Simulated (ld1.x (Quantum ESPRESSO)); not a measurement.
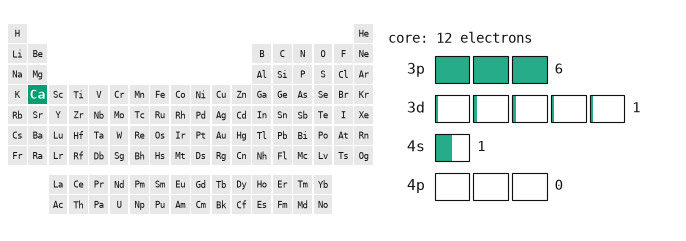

Left, the place of calcium in the periodic table; right, the valence shells of the reference configuration: a box for each of the 2l + 1 orbitals, shaded by the share of the shell that is filled, with the electron count at the right.

## Pseudopotential generation for Ca (part 1 of 2)

- system: calcium (Ca, Z = 20), core [Ne] 3s2, reference valence 3p6 3d1 4s1 4p0, valence charge 8.
- method: TM potential, PBEsol, scalar-relativistic, made with ld1.x (Quantum ESPRESSO) 7.5

### Input
```
 &input
   title='Ca', zed=20., rel=1, dft='PBESOL', iswitch=3,
   config='[Ar] 3d1 4s1 4p0',
   nld=3, rlderiv=4.25, eminld=-4.0, emaxld=5.0, deld=0.02
 /
 &inputp
   pseudotype=2, tm=.true., lloc=-1, rcloc=1.20,
   nlcc=.true., new_core_ps=.true.,
   file_pseudopw='Ca.UPF', file_wfcaegen='ae.wfc', file_wfcncgen='nc.wfc', file_beta='beta', file_chi='chi'
 /
3
4S  1  0   1.00   0.00  3.90  3.90  0.0
3P  2  1   6.00   0.00  1.45  1.45  0.0
3D  3  2   1.00   0.00  1.85  1.85  0.0
 &test
   configts(1)='3p6 3d1 4s1 4p0'
 /
```

### Input of the test run
```
 &input
   title='Ca', zed=20., rel=1, dft='PBESOL', iswitch=2,
   config='[Ar] 3d1 4s1 4p0'
 /
 &test
   file_pseudo='Ca.UPF', nconf=8,
   configts(1)='3p6 3d1 4s1 4p0',
   configts(2)='3p6 3d0 4s2 4p0',
   configts(3)='3p6 3d0 4s1 4p0',
   configts(4)='3p6 3d0 4s0 4p0',
   configts(5)='3p6 3d0 4s0 4p1',
   configts(6)='3p5 3d0 4s2 4p0',
   configts(7)='3p6 3d0.5 4s1.5 4p0',
   configts(8)='3p6 3d0 4s1 4p1'
 /
```

Launched with:
```bash
ld1.x < Ca.in > Ca.out
```

### The program's output
```
     Program LD1 v.7.5
     --------------------------- All-electron run ----------------------------

     Ca
     scalar relativistic calculation

     atomic number is 20.00
     dft =PBESOL   lsd =0 sic =0 latt =0  beta=0.20 tr2=1.0E-14
     Exchange-correlation= PBESOL
                           (   1   4  10   8   0   0   0)
     mesh =1169 r(mesh) =  99.90979 a.u. xmin = -7.00 dx = 0.01250
     1 Ry =  13.60569312 eV, c = 137.03599908

     n l     nl                  e(Ry)          e(Ha)          e(eV)
     1 0     1S 1( 2.00)      -289.7287      -144.8644     -3941.9603
     2 0     2S 1( 2.00)       -30.2199       -15.1099      -411.1623
     2 1     2P 1( 6.00)       -24.3956       -12.1978      -331.9184
     3 0     3S 1( 2.00)        -3.2824        -1.6412       -44.6595
     3 1     3P 1( 6.00)        -1.8963        -0.9482       -25.8006
     3 2     3D 1( 1.00)        -0.0552        -0.0276        -0.7511
     4 0     4S 1( 1.00)        -0.2428        -0.1214        -3.3039
     4 1     4P 1( 0.00)        -0.0894        -0.0447        -1.2161

     final scf error:  2.5E-15 reached in  27 iterations

     Etot =   -1358.770270 Ry,    -679.385135 Ha,  -18487.011320 eV

     Ekin =    1367.782834 Ry,     683.891417 Ha,   18609.633499 eV
     Encl =   -3232.039862 Ry,   -1616.019931 Ha,  -43974.142517 eV
     Eh   =     575.860082 Ry,     287.930041 Ha,    7834.975559 eV
     Exc  =     -70.373325 Ry,     -35.186662 Ha,    -957.477861 eV

     normalization and overlap integrals

     s(1S/1S) =  1.000000  <r> =   0.0769  <r2> =    0.0080  r(max) =   0.0506
     s(2S/2S) =  1.000000  <r> =   0.3647  <r2> =    0.1575  r(max) =   0.2987
     s(2P/2P) =  1.000000  <r> =   0.3279  <r2> =    0.1331  r(max) =   0.2477
     s(3S/3S) =  1.000000  <r> =   1.1647  <r2> =    1.5686  r(max) =   0.9918
     s(3P/3P) =  1.000000  <r> =   1.2881  <r2> =    1.9651  r(max) =   1.0558
     s(3D/3D) =  1.000004  <r> =   3.3774  <r2> =   17.1894  r(max) =   1.3899
     s(4S/4S) =  1.000000  <r> =   4.2610  <r2> =   20.9275  r(max) =   3.5494
     s(4P/4P) =  1.000000  <r> =   5.9125  <r2> =   40.9434  r(max) =   4.7911

     ------------------------ End of All-electron run ------------------------

     --------------------- Generating NC pseudopotential ---------------------

      Generating local potential from pseudized AE potential:
      Matching radius rcloc =   1.2000

      Local pseudo, rcloc= 1.196 Estimated cut-off energy=    17.09 Ry

      Computing core charge for nlcc:

       r > 0.64 : true rho core
      Core charge pseudized with two Bessel functions
      Integrated core pseudo-charge :   6.68

      Wfc   4S  rcut= 3.874  Using Troullier-Martins method

      Wfc   3P  rcut= 1.461  Using Troullier-Martins method

      Wfc   3D  rcut= 1.830  Using Troullier-Martins method

     ------------------- End of pseudopotential generation -------------------

     --------------------------- All-electron run ----------------------------

     Ca
     scalar relativistic calculation

     atomic number is 20.00
     dft =PBESOL   lsd =0 sic =0 latt =0  beta=0.20 tr2=1.0E-14
     Exchange-correlation= PBESOL
                           (   1   4  10   8   0   0   0)
     mesh =1169 r(mesh) =  99.90979 a.u. xmin = -7.00 dx = 0.01250
     1 Ry =  13.60569312 eV, c = 137.03599908

     n l     nl                  e(Ry)          e(Ha)          e(eV)
     1 0     1S 1( 2.00)      -289.7287      -144.8644     -3941.9603
     2 0     2S 1( 2.00)       -30.2199       -15.1099      -411.1623
     2 1     2P 1( 6.00)       -24.3956       -12.1978      -331.9184
     3 0     3S 1( 2.00)        -3.2824        -1.6412       -44.6595
     3 1     3P 1( 6.00)        -1.8963        -0.9482       -25.8006
     3 2     3D 1( 1.00)        -0.0552        -0.0276        -0.7511
     4 0     4S 1( 1.00)        -0.2428        -0.1214        -3.3039
     4 1     4P 1( 0.00)        -0.0894        -0.0447        -1.2161

     final scf error:  2.5E-15 reached in  27 iterations

     Etot =   -1358.770270 Ry,    -679.385135 Ha,  -18487.011320 eV

     Ekin =    1367.782834 Ry,     683.891417 Ha,   18609.633499 eV
     Encl =   -3232.039862 Ry,   -1616.019931 Ha,  -43974.142517 eV
     Eh   =     575.860082 Ry,     287.930041 Ha,    7834.975559 eV
     Exc  =     -70.373325 Ry,     -35.186662 Ha,    -957.477861 eV

     normalization and overlap integrals

     s(1S/1S) =  1.000000  <r> =   0.0769  <r2> =    0.0080  r(max) =   0.0506
     s(2S/2S) =  1.000000  <r> =   0.3647  <r2> =    0.1575  r(max) =   0.2987
     s(2P/2P) =  1.000000  <r> =   0.3279  <r2> =    0.1331  r(max) =   0.2477
     s(3S/3S) =  1.000000  <r> =   1.1647  <r2> =    1.5686  r(max) =   0.9918
     s(3P/3P) =  1.000000  <r> =   1.2881  <r2> =    1.9651  r(max) =   1.0558
     s(3D/3D) =  1.000004  <r> =   3.3774  <r2> =   17.1894  r(max) =   1.3899
     s(4S/4S) =  1.000000  <r> =   4.2610  <r2> =   20.9275  r(max) =   3.5494
     s(4P/4P) =  1.000000  <r> =   5.9125  <r2> =   40.9434  r(max) =   4.7911

     ------------------------ End of All-electron run ------------------------

     Computing logarithmic derivative in   4.25476
     Computing logarithmic derivative in   4.25476
     Computing the partial wave expansion
     R is outside the sphere for l=    0 j= 0.00
     R is outside the sphere for l=    1 j= 0.00
     R is outside the sphere for l=    2 j= 0.00

     ---------------------- Testing the pseudopotential ----------------------

     Ca
     scalar relativistic calculation

     atomic number is 20.00   valence charge is  8.00
     dft =PBESOL   lsd =0 sic =0 latt =0  beta=0.20 tr2=1.0E-14
     mesh =1169 r(mesh) =  99.90979 xmin = -7.00 dx = 0.01250

     n l     nl             e AE (Ry)        e PS (Ry)    De AE-PS (Ry)
     2 1     3P   1( 6.00)       -1.89631       -1.89633        0.00001
     3 2     3D   1( 1.00)       -0.05520       -0.05520        0.00000
     1 0     4S   1( 1.00)       -0.24284       -0.24284        0.00000
     3 1     4P   1( 0.00)       -0.08938       -0.08964        0.00026

     eps = 2.8E-16  iter =  9

     Etot =   -1358.770270 Ry,    -679.385135 Ha,  -18487.011320 eV
     Etotps =   -60.028064 Ry,     -30.014032 Ha,    -816.723420 eV

     Ekin =      23.306362 Ry,      11.653181 Ha,     317.099208 eV
     Encl =     -98.882937 Ry,     -49.441468 Ha,   -1345.370893 eV
     Ehrt =      34.362249 Ry,      17.181125 Ha,     467.522221 eV
     Ecxc =     -24.347540 Ry,     -12.173770 Ha,    -331.265159 eV
     (Ecc =     -15.406093 Ry,      -7.703046 Ha,    -209.610571 eV)
     Epseu=       5.533801 Ry,       2.766901 Ha,      75.291202 eV

     ---------------------- End of pseudopotential test ----------------------
```

### Output of the test run (extracts)
```
     ---------------------- Testing the pseudopotential ----------------------

     Ca
     scalar relativistic calculation

     atomic number is 20.00   valence charge is  8.00
     dft =PBESOL   lsd =0 sic =0 latt =0  beta=0.20 tr2=1.0E-14
     mesh =1169 r(mesh) =  99.90979 xmin = -7.00 dx = 0.01250

     n l     nl             e AE (Ry)        e PS (Ry)    De AE-PS (Ry)
     2 1     3P   1( 6.00)       -1.89631       -1.89633        0.00001
     3 2     3D   1( 1.00)       -0.05520       -0.05520        0.00000
     1 0     4S   1( 1.00)       -0.24284       -0.24284        0.00000
     3 1     4P   1( 0.00)       -0.08938       -0.08964        0.00026

     eps = 1.0E-15  iter =  9

     Etot =   -1358.770270 Ry,    -679.385135 Ha,  -18487.011320 eV
     Etotps =   -60.028064 Ry,     -30.014032 Ha,    -816.723421 eV

     Ekin =      23.306362 Ry,      11.653181 Ha,     317.099208 eV
     Encl =     -98.882937 Ry,     -49.441468 Ha,   -1345.370893 eV
     Ehrt =      34.362249 Ry,      17.181125 Ha,     467.522221 eV
     Ecxc =     -24.347540 Ry,     -12.173770 Ha,    -331.265159 eV
     (Ecc =     -15.406093 Ry,      -7.703046 Ha,    -209.610571 eV)
     Epseu=       5.533801 Ry,       2.766901 Ha,      75.291202 eV

     ---------------------- End of pseudopotential test ----------------------

     ---------------------- Testing the pseudopotential ----------------------

     Ca
     scalar relativistic calculation

     atomic number is 20.00   valence charge is  8.00
     dft =PBESOL   lsd =0 sic =0 latt =0  beta=0.20 tr2=1.0E-14
     mesh =1169 r(mesh) =  99.90979 xmin = -7.00 dx = 0.01250

     n l     nl             e AE (Ry)        e PS (Ry)    De AE-PS (Ry)
     2 1     3P   1( 6.00)       -2.05425       -2.06118        0.00693  !
     3 2     3D   1( 0.00)       -0.14378       -0.14565        0.00187
     1 0     4S   1( 2.00)       -0.27669       -0.27502       -0.00167
     3 1     4P   1( 0.00)       -0.10189       -0.10252        0.00063

     eps = 9.3E-15  iter = 16

     Etot =   -1358.937655 Ry,    -679.468828 Ha,  -18489.288711 eV
     Etotps =   -60.194054 Ry,     -30.097027 Ha,    -818.981820 eV
     dEtot_ae =      -0.167385 Ry
     dEtot_ps =      -0.165989 Ry,   Delta E=      -0.001396 Ry

     Ekin =      21.510970 Ry,      10.755485 Ha,     292.671657 eV
     Encl =     -97.088158 Ry,     -48.544079 Ha,   -1320.951688 eV
     Ehrt =      33.240944 Ry,      16.620472 Ha,     452.266082 eV
     Ecxc =     -24.128312 Ry,     -12.064156 Ha,    -328.282413 eV
     (Ecc =     -15.406093 Ry,      -7.703046 Ha,    -209.610571 eV)
     Epseu=       6.270503 Ry,       3.135252 Ha,      85.314541 eV

     ---------------------- End of pseudopotential test ----------------------

     ---------------------- Testing the pseudopotential ----------------------

     Ca
     scalar relativistic calculation

     atomic number is 20.00   valence charge is  8.00
     dft =PBESOL   lsd =0 sic =0 latt =0  beta=0.20 tr2=1.0E-14
     mesh =1169 r(mesh) =  99.90979 xmin = -7.00 dx = 0.01250

     n l     nl             e AE (Ry)        e PS (Ry)    De AE-PS (Ry)
     2 1     3P   1( 6.00)       -2.56021       -2.55924       -0.00097
     3 2     3D   1( 0.00)       -0.61297       -0.61007       -0.00290
     1 0     4S   1( 1.00)       -0.65724       -0.65494       -0.00230
     3 1     4P   1( 0.00)       -0.43447       -0.43363       -0.00084

     eps = 1.6E-15  iter = 22

     Etot =   -1358.474246 Ry,    -679.237123 Ha,  -18482.983708 eV
     Etotps =   -59.732870 Ry,     -29.866435 Ha,    -812.707092 eV
     dEtot_ae =       0.296024 Ry
     dEtot_ps =       0.295195 Ry,   Delta E=       0.000829 Ry

     Ekin =      21.480025 Ry,      10.740012 Ha,     292.250626 eV
     Encl =     -93.107850 Ry,     -46.553925 Ha,   -1266.796830 eV
     Ehrt =      29.594408 Ry,      14.797204 Ha,     402.652427 eV
     Ecxc =     -23.835951 Ry,     -11.917976 Ha,    -324.304640 eV
     (Ecc =     -15.406093 Ry,      -7.703046 Ha,    -209.610571 eV)
     Epseu=       6.136499 Ry,       3.068250 Ha,      83.491325 eV

     ---------------------- End of pseudopotential test ----------------------

     ---------------------- Testing the pseudopotential ----------------------

     Ca
     scalar relativistic calculation

     atomic number is 20.00   valence charge is  8.00
     dft =PBESOL   lsd =0 sic =0 latt =0  beta=0.20 tr2=1.0E-14
     mesh =1169 r(mesh) =  99.90979 xmin = -7.00 dx = 0.01250

     n l     nl             e AE (Ry)        e PS (Ry)    De AE-PS (Ry)
     2 1     3P   1( 6.00)       -3.15945       -3.16116        0.00171
     3 2     3D   1( 0.00)       -1.16697       -1.16805        0.00108
     1 0     4S   1( 0.00)       -1.05424       -1.15221        0.09797  !
     3 1     4P   1( 0.00)       -0.77324       -0.77639        0.00315

     eps = 2.7E-15  iter =  7

     Etot =   -1357.615669 Ry,    -678.807835 Ha,  -18471.302175 eV
     Etotps =   -58.873012 Ry,     -29.436506 Ha,    -801.008129 eV
     dEtot_ae =       1.154601 Ry
     dEtot_ps =       1.155053 Ry,   Delta E=      -0.000452 Ry

     Ekin =      21.494141 Ry,      10.747071 Ha,     292.442690 eV
     Encl =     -88.284970 Ry,     -44.142485 Ha,   -1201.178204 eV
     Ehrt =      25.691404 Ry,      12.845702 Ha,     349.549363 eV
     Ecxc =     -23.535132 Ry,     -11.767566 Ha,    -320.211789 eV
     (Ecc =     -15.406093 Ry,      -7.703046 Ha,    -209.610571 eV)
     Epseu=       5.761545 Ry,       2.880772 Ha,      78.389811 eV

     ---------------------- End of pseudopotential test ----------------------

     ---------------------- Testing the pseudopotential ----------------------

     Ca
     scalar relativistic calculation

     atomic number is 20.00   valence charge is  8.00
     dft =PBESOL   lsd =0 sic =0 latt =0  beta=0.20 tr2=1.0E-14
     mesh =1169 r(mesh) =  99.90979 xmin = -7.00 dx = 0.01250

     n l     nl             e AE (Ry)        e PS (Ry)    De AE-PS (Ry)
     2 1     3P   1( 6.00)       -2.65130       -2.64987       -0.00143
     3 2     3D   1( 0.00)       -0.68737       -0.68637       -0.00100
     1 0     4S   1( 0.00)       -0.69930       -0.70130        0.00200
     3 1     4P   1( 1.00)       -0.47752       -0.47812        0.00061

     eps = 2.1E-15  iter = 12

     Etot =   -1358.252088 Ry,    -679.126044 Ha,  -18479.961093 eV
     Etotps =   -59.510810 Ry,     -29.755405 Ha,    -809.685815 eV
     dEtot_ae =       0.518182 Ry
     dEtot_ps =       0.517255 Ry,   Delta E=       0.000928 Ry

     Ekin =      21.993685 Ry,      10.996843 Ha,     299.239332 eV
     Encl =     -92.506070 Ry,     -46.253035 Ha,   -1258.609206 eV
     Ehrt =      28.985585 Ry,      14.492792 Ha,     394.368971 eV
     Ecxc =     -23.783236 Ry,     -11.891618 Ha,    -323.587416 eV
     (Ecc =     -15.406093 Ry,      -7.703046 Ha,    -209.610571 eV)
     Epseu=       5.799227 Ry,       2.899614 Ha,      78.902504 eV

     ---------------------- End of pseudopotential test ----------------------
```

(Continued in part 2.) Outcome of the run: generated, with a ghost state.

Time and hardware: the calculation behind this took 1.7 s of wall time on one thread (processor not recorded).
